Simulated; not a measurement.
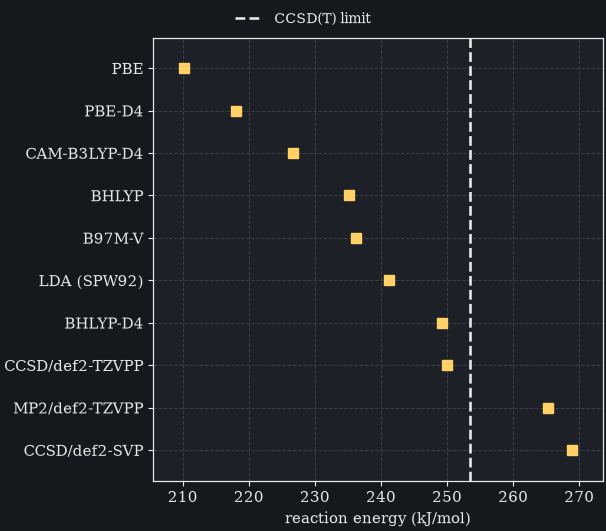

Electronic reaction energy of SnIF₃ ([F][Sn]([F])([F])[I]) → IF (FI) + SnF₂ ([F][Sn][F]) [singlet] (SMILES in brackets) at several levels (functionals in def2-TZVPP unless a basis is named), isolated molecules at PBE0-D4 triple-zeta geometries, minima by their frequencies, no zero-point or thermal terms. The line is frozen-core CCSD(T) at the basis limit (MP2 extrapolated from triple and quadruple zeta, plus CCSD(T) less MP2 in a smaller set). No dispersion term is added to PBE and BHLYP. The distance of CCSD/def2-TZVPP, MP2/def2-TZVPP and CCSD/def2-SVP to the limit includes basis error. Core potentials past Kr.

Question: What range do the values span, the line included?

Answer: From 210.2 kJ/mol (PBE) to 268.8 kJ/mol (CCSD/def2-SVP).

Question: Give the values.

Answer:
| level | kJ/mol | less CCSD(T) limit |
| --- | --- | --- |
| PBE | 210.2 | −43.3 |
| PBE-D4 | 218.1 | −35.4 |
| CAM-B3LYP-D4 | 226.7 | −26.9 |
| BHLYP | 235.1 | −18.4 |
| B97M-V | 236.3 | −17.3 |
| LDA (SPW92) | 241.1 | −12.4 |
| BHLYP-D4 | 249.3 | −4.2 |
| CCSD/def2-TZVPP | 249.9 | −3.6 |
| MP2/def2-TZVPP | 265.3 | 11.8 |
| CCSD/def2-SVP | 268.8 | 15.3 |
| CCSD(T) limit | 253.5 | 0.0 |

Note: outer-core shells are correlated without core-valence functions, which makes the correlated values less sure; spin-orbit coupling is left out, and with Sn and I it can shift these values.
